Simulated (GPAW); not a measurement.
# Near-edge structure at the Se K edge of Se on a S site in VS2 monolayer, part 3 of 3

What would an atomic-resolution core-loss or X-ray measurement see at and around this defect? System: Se on a S site in VS2 monolayer.

GPAW 26.7.0; X-ray absorption from dipole matrix elements to empty bands, plane-wave PAW PBE.

So far. Step 7 (Spectrum with XCH, V atom 1): Main maxima below 22 eV (height): 1.9 eV (0.36), 6.5 eV (0.86) and 10.7 eV (2.08). A K edge sees empty p states. The first eV above the zero hold little dipole weight, as the lowest empty bands are of d character; the main edge, of 4p character, rises through 0.6 near 6 eV above the zero. Step 7 (Spectrum with XCH, V atom 1): The total-energy difference is 5484.35 eV.

### Step 8. Spectrum with XCH, V atom 2

The holes are 8.4 Å apart. The excited electron is kept in the cell, where it fills the lowest empty states and screens the hole. After the field has converged, empty bands are computed with the density fixed and the dipole matrix elements are summed.

The absorber has 6 S at 2.36 Å (trigonal prismatic; 5.1 Å from the defect atom).

xas.py reads:

```python
import numpy as np
from ase import Atoms
from ase.parallel import parprint, paropen
from gpaw import GPAW, PW, FermiDirac, Mixer, MixerDif, setup_paths
from gpaw.test import gen
setup_paths.insert(0, '.')
gen('V', name='fch1s', xcname='PBE', corehole=(1, 0, 1), write_xml=True)
from gpaw.mpi import world
world.barrier()

atoms = Atoms('V7SeS13',
    cell=[[-7.925, 2.74530053, 0],
     [1.585, -8.23590159, 0],
     [0, 0, 12.57]],
    scaled_positions=[[0.0038373, 0.0029943, 0.4989285],
     [0.4285711, 0.1428568, 0.498878],
     [0.8573517, 0.2855906, 0.4990148],
     [0.2858374, 0.4289038, 0.4990162],
     [0.7134424, 0.5675913, 0.4989283],
     [0.1425244, 0.7140765, 0.4990152],
     [0.5684336, 0.8579854, 0.4989283],
     [0.7619049, 0.8095235, 0.6321709],
     [0.1913617, 0.9527079, 0.6174575],
     [0.6187196, 0.0957956, 0.6174573],
     [0.0485054, 0.2391211, 0.6175438],
     [0.4756317, 0.3800664, 0.6174578],
     [0.9049004, 0.5229221, 0.6175432],
     [0.3323073, 0.6665287, 0.6175436],
     [0.7619036, 0.8095239, 0.3856765],
     [0.1909185, 0.9521451, 0.3807996],
     [0.6192832, 0.0959162, 0.3808002],
     [0.0476639, 0.2386533, 0.3808808],
     [0.4755109, 0.3805093, 0.3808002],
     [0.9052745, 0.5237644, 0.3808813],
     [0.3327762, 0.6661536, 0.38088]],
    pbc=True)
atoms.calc = calc = GPAW(legacy_gpaw=True, mode=PW(400, force_complex_dtype=True), xc='PBE', setups={1: 'fch1s'},
    kpts={'size': (2, 2, 1), 'gamma': True}, occupations=FermiDirac(0.1),
    charge=-1, mixer=Mixer(0.05, 8, 50), maxiter=150,
    convergence={'density': 0.0001, 'eigenstates': 1e-6}, txt='scf.txt')
energy = atoms.get_potential_energy() + calc.get_reference_energy()
ef = calc.get_fermi_level()
out = dict(energy=energy, fermi=ef, forces=atoms.get_forces().tolist())
parprint(f'all-electron energy {energy:.4f} eV, Fermi level {ef:.4f} eV')
ev = np.array([[calc.get_eigenvalues(k, s) for k in range(len(calc.get_ibz_k_points()))] for s in range(calc.get_number_of_spins())])
out['homo'], out['lumo'], out['counts'] = ev[ev < ef].max(), ev[ev > ef].min(), sorted(set((ev < ef).sum((0, 2)).tolist()))
out['filled'] = (ev[:, 0] < ef).sum(1).tolist()

from ase.units import Ha
from gpaw.xas import dipole_matrix_elements
nb = int(calc.get_number_of_electrons() / 2) + 249
top, nb = nb, nb + 8 + nb // 12
nscf = calc.fixed_density(kpts={'size': (3, 3, 1), 'gamma': True}, nbands=nb,
    convergence={'bands': top, 'eigenstates': 1e-5}, maxiter=60, txt='nscf.txt')
cell = atoms.cell.array
ops = [cell.T @ U.T @ np.linalg.inv(cell.T) for U in nscf.wfs.kd.symmetry.op_scc]
E = np.arange(-6, 28, 0.1)
fwhm = np.interp(E, [4, 25], [1.01, 3.5])
Y, X, zero, highest = 0, 0, 1e9, 1e9
for spin in range(nscf.get_number_of_spins()):
    wfs = nscf.wfs
    A = dipole_matrix_elements(wfs.setups[1])
    eps = np.zeros((wfs.kd.nibzkpts, nb))
    d = np.zeros((3, A.shape[1], wfs.kd.nibzkpts, nb), complex)
    for kpt in wfs.kpt_u:
        if kpt.s == spin and 1 in kpt.P_ani:
            eps[kpt.k] = kpt.eps_n * Ha
            d[:, :, kpt.k] = (kpt.weight * wfs.nspins / 2) ** 0.5 * np.inner(A, kpt.P_ani[1])
    world.sum(eps)
    world.sum(d)
    T = np.einsum('amkn,bmkn->abkn', d, d.conj()).real
    T = sum(np.einsum('ai,ijkn,bj->abkn', R, T, R) for R in ops) / len(ops)
    empty = eps > ef
    zero, highest = min(zero, eps[empty].min()), min(highest, eps[:, top - 1].min())
    lines = [(eps, T, empty)] if spin == 0 else lines + [(eps, T, empty)]
for eps, T, empty in lines:
    f = np.einsum('aakn->akn', T).reshape(3, -1)
    x = eps.ravel() - zero
    w = np.interp(x, E, fwhm) / 2.35482
    g = np.exp(-0.5 * ((E[:, None] - x) / w) ** 2) / (w * (2 * np.pi) ** 0.5)
    Y = Y + (f * empty.ravel()) @ g.T
    X = X + (f * ~empty.ravel()) @ g.T
out.update(E=E.round(2).tolist(), xas=Y.tolist(), xes=X.tolist(), zero=zero, valid=highest - zero, nk=len(eps), nb=nb)
for i in range(0, len(E), 10):
    parprint(f'{E[i]:7.2f}', *(f'{v:10.3e}' for v in Y[:, i]))
import json
with paropen('out.json', 'w') as f:
    json.dump(out, f)
```

On the command line:

```bash
$ OMP_NUM_THREADS=1 mpirun -n 4 gpaw python xas.py
```

Numbers of over 12 decimals in the logs are rounded to 6 here.

The program printed:

```text
Input parameters:
  charge: -1
  convergence: {density: 0.0001,
                eigenstates: 1e-06}
  kpts: {gamma: True,
         size: (2, 2, 1)}
  maxiter: 150
  mixer: {backend: pulay,
          beta: 0.05,
          method: separate,
          nmaxold: 8,
          weight: 50}
  mode: {ecut: 400.0,
         force_complex_dtype: True,
         name: pw}
  occupations: {fixmagmom: False,
[...]
*d    :     0.291128
--------------------------------

Diagonalizing with gridspacing h=0.050

state   all-electron     PAW
-------------------------------
3s:      -3.293488    -3.293831
3p:      -2.319760    -2.320557
3d:      -0.708872    -0.709477
*f:                   -0.026477
-------------------------------
all-electron energy -382645.5861 eV, Fermi level -0.0739 eV
[...]
26.00  3.981e-07  4.040e-07  5.172e-07
  27.00  3.092e-07  3.203e-07  4.579e-07
[key lines of the parts left out:]
Converged after 24 iterations.
Dipole moment: (18.918794, -21.339834, 0.034219) |e|*Ang
Free energy:   -147.094043
Fermi level: -0.07389
```

Elapsed: 7.7 min, on 4 MPI ranks of Arm Neoverse V1, shared host; peak memory 0.76 GiB.

The V K spectrum, V atom 2, excited-electron core hole (neutral cell) (energy from the lowest empty level; intensity scaled to a mean of 1 over the first 20 eV):

```csv
E (eV),isotropic,ε ∥ x,ε ∥ z
-2.0,0.00,0.00,0.00
-0.5,0.02,0.02,0.00
1.0,0.11,0.16,0.00
2.5,0.28,0.31,0.21
4.0,0.01,0.00,0.03
5.5,0.29,0.43,0.00
7.0,0.77,1.01,0.29
8.5,1.62,1.55,1.76
10.0,2.02,2.03,2.02
11.5,1.91,2.01,1.69
13.0,1.46,1.38,1.62
14.5,1.30,1.13,1.66
16.0,0.94,0.82,1.19
17.5,1.01,1.14,0.75
19.0,1.26,1.41,0.96
20.5,1.46,1.46,1.46
22.0,1.72,1.71,1.74
```

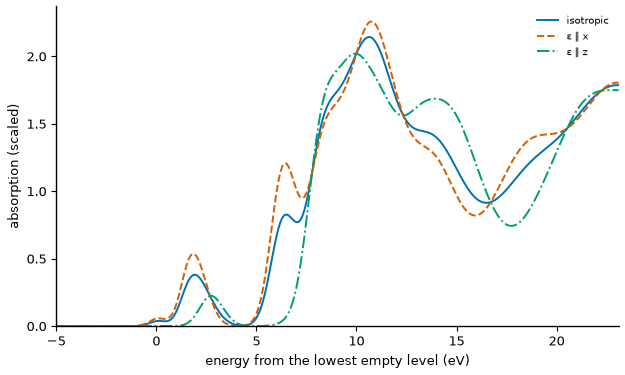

The V K edge, V atom 2, excited-electron core hole (neutral cell): main maxima at 1.9, 6.5 and 10.6 eV.

Main maxima below 22 eV (height): 1.9 eV (0.38), 6.5 eV (0.83) and 10.6 eV (2.14). 

The total-energy difference is 5484.35 eV. With the free-atom term of -23.82 eV for this edge, the photon energy is 5460.53 eV.

### Step 9. The sites side by side

```csv
atom,surroundings,onset shift (eV),energy of the highest intensity below 22 eV
1,"3 S at 2.34 Å, 2 S at 2.35 Å and 1 Se at 2.50 Å (distorted trigonal prismatic; 2.5 Å from the defect atom)",+0.00,10.7
2,6 S at 2.36 Å (trigonal prismatic; 5.1 Å from the defect atom),-0.00,10.6
```

On one energy scale, from the first site's zero:

```csv
E (eV),atom 1,atom 2
-2.0,0.00,0.00
-1.0,0.00,0.00
0.0,0.05,0.04
1.0,0.12,0.11
2.0,0.36,0.38
3.0,0.14,0.14
4.0,0.01,0.01
5.0,0.06,0.06
6.0,0.68,0.67
7.0,0.80,0.77
8.0,1.29,1.33
9.0,1.70,1.74
10.0,1.95,2.03
11.0,2.06,2.09
12.0,1.69,1.68
13.0,1.48,1.46
14.0,1.43,1.40
15.0,1.18,1.17
16.0,0.94,0.94
17.0,0.94,0.94
18.0,1.12,1.10
19.0,1.29,1.26
20.0,1.40,1.39
21.0,1.53,1.55
22.0,1.66,1.72
23.0,1.69,1.79
```

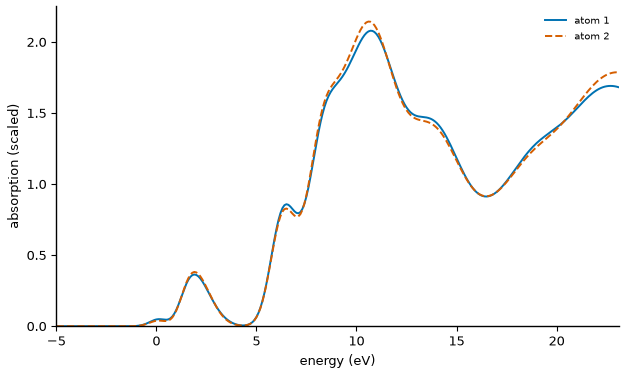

The sites' spectra.

### Step 10. Outcome

```yaml
absorber_and_edge: Se K, atom 8 of the ground-state input (counted from 1)
surroundings: 3 V at 2.50 Å (pyramidal; the defect atom itself)
highest_intensity_below_22_ev: 2.0 eV above the zero, height 1.90
```

What this shows: The Se K edge of atom 8, with 3 V at 2.50 Å (pyramidal; the defect atom itself), has its highest intensity of the first 22 eV at 2.0 eV above the zero, 1.9 times the mean level of the first 20 eV (Gaussian full width 2.33 eV up to 4 eV, rising linearly to 3.5 eV at 25 eV). The V K spectra of the 2 sites differ in shape by up to 2 % r.m.s. after the best shift, and their zeros spread over 0.00 eV. At the Se K edge of atom 8 polarisation matters most near 1.4 eV, where the curves differ by 0.9 on this scale. The run has no spin polarisation, although V can carry a moment. The script folds with a Gaussian, whereas the core hole's own line is a Lorentzian, so the onset is too steep and the first peak too high. The cell shows no gap over 0.35 eV; the host's own band filling, the defect's levels or the functional may be the cause. Some eV above the zero the states pass the vacuum level, and features normal to the sheet may then be states of the box. In so small a cell the defects form an ordered array, and no site is far from one.

[Banner, clock and machine lines of the logs are left out without a mark of their own.]

[Logs are printed without paths, hosts, clocks, repeated set-up lines and the standing remarks that a program may print on its own settings, such as how far it seeks lower states.]

[Hosts, paths, dates, database ids (printed as entryN), source tags and the programs' standing remarks are cut or masked in the printed files.]

[Lists of maxima count a maximum above −3 eV only where it reaches 4 % of the highest in the window and stands out from its surroundings by 2 % of it (1.5 % where it reaches 55 %); shoulders and weaker maxima are passed over, and of the rest the first, up to two pre-edge ones and the few strongest are named.]
